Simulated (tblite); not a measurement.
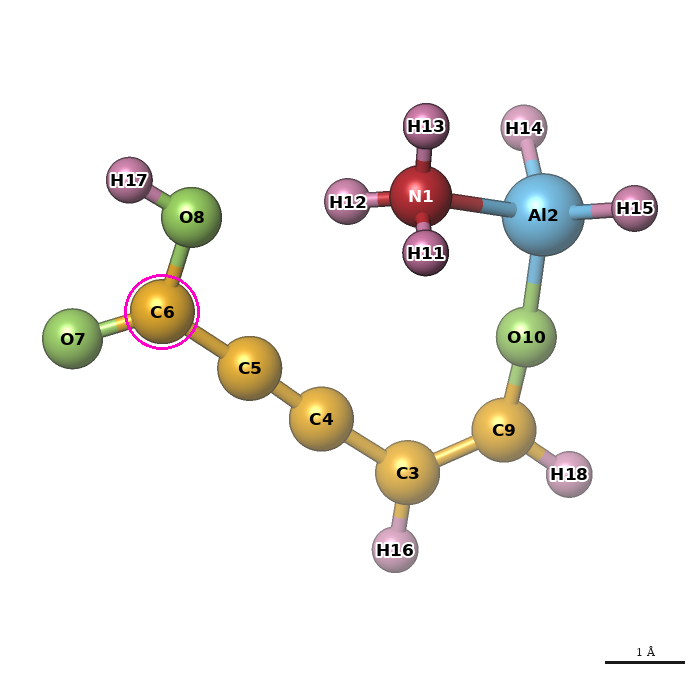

Orthographic view. Distant atoms are faded towards the background colour. Computed geometry: GFN2-xTB optimisation. A GFN2-xTB frequency run at this geometry shows a minimum.

Q: Name the neighbours of the circled atom.

A: The circled atom is C6; it is bonded to C5, O7, O8.

Q: What is the shortest path along bonds from the circled atom to C3?

A: C6–C5–C4–C3, 3 bonds; through space the two are 4.02 Å apart.

Q: Of N1 and Al2, which is nearer the viewer?

A: N1; the bond to Al2 points away from the viewer, so it looks shorter than its 2.05 Å.

Timing: the GFN2-xTB harmonic vibrations run behind this (18 atoms in its input) took 1.3 s of wall time on one thread of Arm Neoverse N1, with a peak memory of 0.18 GiB. The host was shared, so the time is rough.
